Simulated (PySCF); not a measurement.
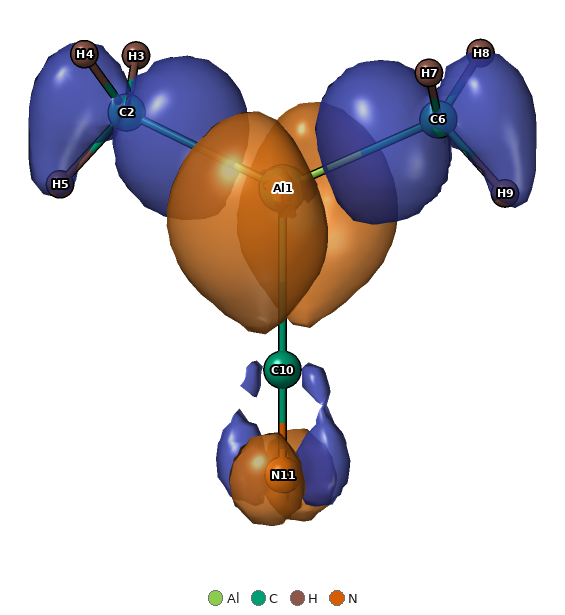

Figure. AlMe2(CN) (C3H6AlN). Unrelaxed difference density of S₁ less the ground state (TDA singlet states), ±0.03 e/Å³; orange: gain, blue: loss.

Level of theory: B3LYP/aug-cc-pVDZ (PySCF), at a geometry from GFN2-xTB. No frequency check shows the geometry to be a minimum.

The calculation's input:

```python
import numpy as np
from pyscf import gto, scf, dft, tdscf
from pyscf.scf import atom_ks, atom_hf
from scipy.linalg import block_diag

def solve(mol, dm0=None, hcore=None):
    mf = (dft.UKS if mol.spin else dft.RKS)(mol, xc='b3lyp')
    mf.grids.level = 3
    mf = mf.density_fit(auxbasis='def2-universal-jkfit')
    mf.conv_tol, mf.max_cycle = 1e-8, 80
    if hcore is not None:
        mf.get_hcore = lambda *args: hcore
    mf.kernel(dm0)
    if not mf.converged:
        mf = mf.newton().run(mf.mo_coeff, mf.mo_occ, max_cycle=30)
    assert mf.converged, 'SCF not converged'
    return mf

mol = gto.M(atom='''
Al    -0.42540     0.00024     0.00004
C     -1.21964    -1.81816     0.00024
H     -1.78689    -2.04596    -0.90946
H     -1.90295    -1.99864     0.83782
H     -0.42175    -2.56900     0.07164
C     -1.21759     1.81921    -0.00019
H     -1.78457     2.04765     0.90952
H     -1.90071     2.00047    -0.83775
H     -0.41886     2.56915    -0.07161
C      1.56147    -0.00174    -0.00047
N      2.71436    -0.00038     0.00027
''', basis='aug-cc-pvdz', charge=0, spin=0, verbose=4)
mf = solve(mol)
td = mf.TDA()
td.nstates, td.singlet, td.conv_tol = 4, True, 1e-5
td.kernel()
td.analyze()
x, y = np.array([p[0] for p in td.xy]), np.array([p[1] + 0 * p[0] for p in td.xy])
f, mu = td.oscillator_strength(), td.transition_dipole()
nto = [td.get_nto(state=i + 1, verbose=4) for i in range(len(td.e))]
# spherically averaged free atoms, for the promolecule
atm = atom_ks.get_atm_nrks(mol, xc='b3lyp')
pro = block_diag(*[(atm[a[0]][2] * atm[a[0]][3]) @ atm[a[0]][2].T for a in mol._atom])
np.savez('result.npz', e=td.e, f=f, ok=td.converged, w=[n[0] for n in nto], nto=[n[1] for n in nto], x=x, y=y, c=mf.mo_coeff, occ=mf.mo_occ, eps=mf.mo_energy, pro=pro, mu=mu)
```

Command:

```sh
OMP_NUM_THREADS=1 python input.py
```

The run took 5.2 min on 1 thread of Intel(R) Xeon(R) Processor @ 2.70GHz (shared host), peak memory 0.84 GiB.

Q: How does the charge move on excitation?

A: 0.80 e is displaced in all, of which about 0.5 e passes between atoms: C2 and C6 (0.22 e each) lose electrons and Al1 (0.39 e) and C10 (0.08 e) gain them. The state: 5.05 eV (245 nm), f = 0.000 (dark); the leading pair carries 100 %; hole on C2 and C6 (27 % each), Al1 (19 %) and N11 (7 %), electron on Al1 (57 %), C10 (12 %) and N11 (11 %); their centroids lie 0.8 Å apart.
